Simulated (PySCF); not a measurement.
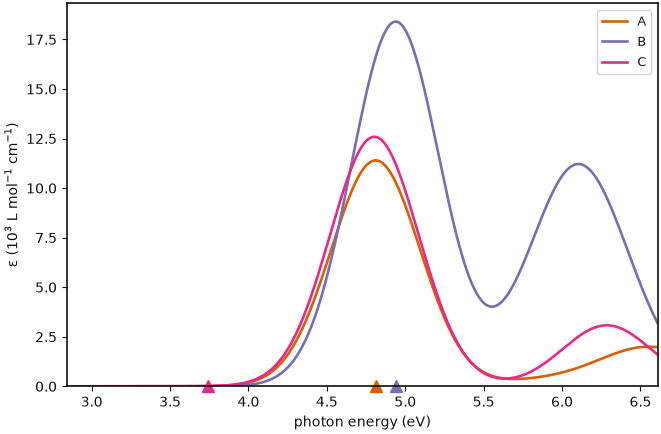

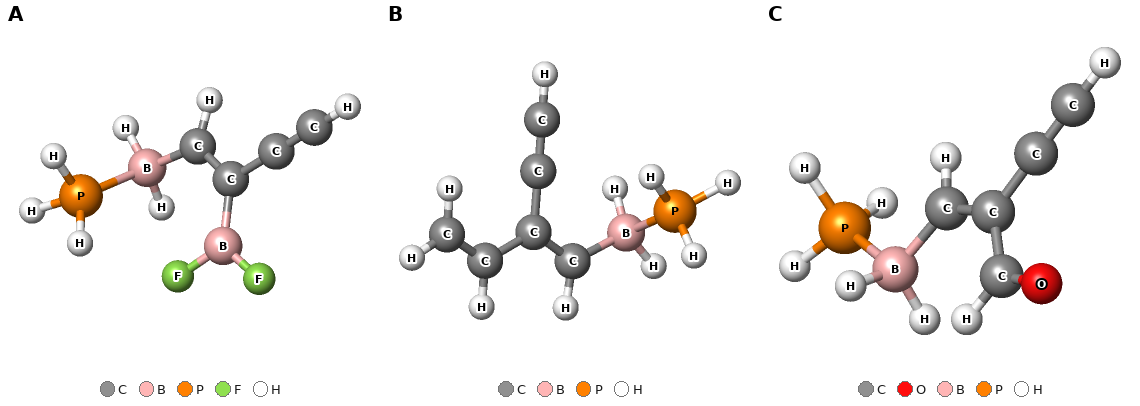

Related molecules: A is C₄H₇B₂F₂P, SMILES C#C/C(=C/[BH2-][PH3+])B(F)F; B is C₆H₁₀BP, SMILES C#C/C(C=C)=C\[BH2-][PH3+]; C is C₅H₈BOP, SMILES C#C/C(C=O)=C/[BH2-][PH3+]. Vertical TDDFT absorption, CAM-B3LYP/def2-SVPD in PySCF, at a GFN2-xTB geometry (no frequency check); Gaussians of 1/e half-width 0.40 eV, triangles mark S1, and the range ends where the computed states of one molecule run out.

**How does the lowest singlet move?**

A: 4.81 eV (f = 0.281, mainly HOMO → LUMO (96 %)); B: 4.94 eV (f = 0.454, mainly HOMO → LUMO (95 %)); C: 3.74 eV (f = 0.000, mainly HOMO−1 → LUMO (85 %)). From A to B it shifts 0.13 eV to the blue. From A to C it shifts 1.07 eV to the red, but one of these states is bright and the other nearly dark, so it isn't one band that moves.

**And the brightest state of each within the range drawn?**

A: S1 at 4.81 eV, f = 0.28; B: S1 at 4.94 eV, f = 0.45; C: S2 at 4.80 eV, f = 0.31.

Caveats, for all or some of the runs: core orbitals are frozen in the response; one conformer of a flexible molecule; the tight-binding geometry is rougher than a DFT one and adds to the error.

Cost: 3 timed runs behind this (TDDFT CAM-B3LYP/def2-SVPD; inputs of 16 to 18 atoms) took 1.8 to 2.1 min of wall time each, on one thread of Arm Neoverse N1. The hosts were shared with other jobs, which can slow a run.
